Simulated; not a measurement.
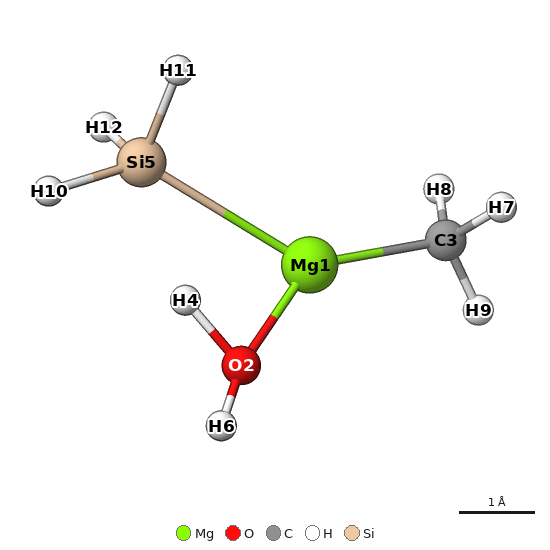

The picture comes from a calculation with the program.

Orthographic view with a scale bar. Geometry: start.

Reconstruct the coordinates (Å) as seen: x to the right, y up, z towards the viewer, origin at the mean of the atomic positions.

```xyz
12
CH8MgOSi
Mg   0.47  -0.36  -0.11
O   -0.45  -1.71   0.82
C    2.30  -0.03  -1.07
H   -1.20  -0.84   0.86
Si  -1.79   1.01   0.47
H   -0.71  -2.52   1.27
H    3.05   0.41  -0.39
H    2.21   0.66  -1.93
H    2.74  -0.97  -1.45
H   -3.03   0.63   1.22
H   -1.29   2.25   1.17
H   -2.29   1.49  -0.87
```

The PBE0-D4/def2-SVP run behind this (12 atoms in its input) took 66 s (wall time) on 4 threads of Arm Neoverse V1. The host was shared, so the time is rough. The program was a development build.
